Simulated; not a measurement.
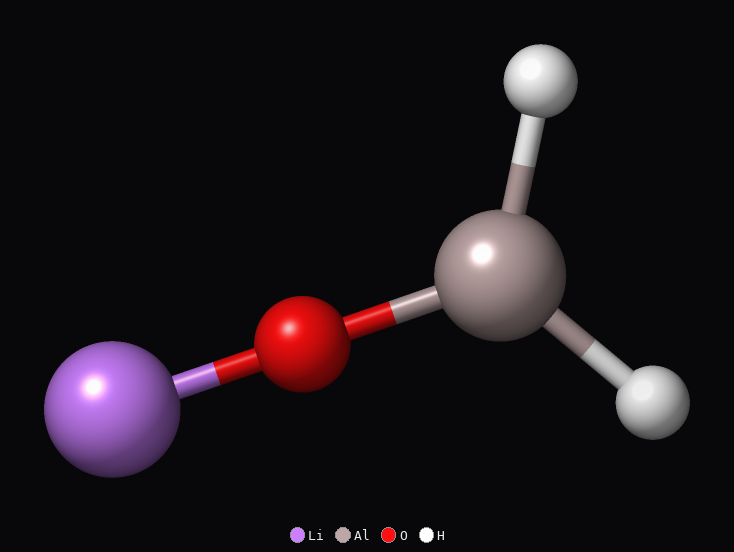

The geometry was computed by an optimisation with PBE-D4/def2-SVP. No frequency run is at hand to confirm it as a minimum. Properties computed with RKS PBE-D4/def2-SVP.

What does the calculation give?

The species is AlH2LiO.
- dipole moment: 6.69 D

The run behind this (5 atoms in its input) took 21 s of wall time on 2 threads of Arm Neoverse V1. The host was shared, and the program was a development build.
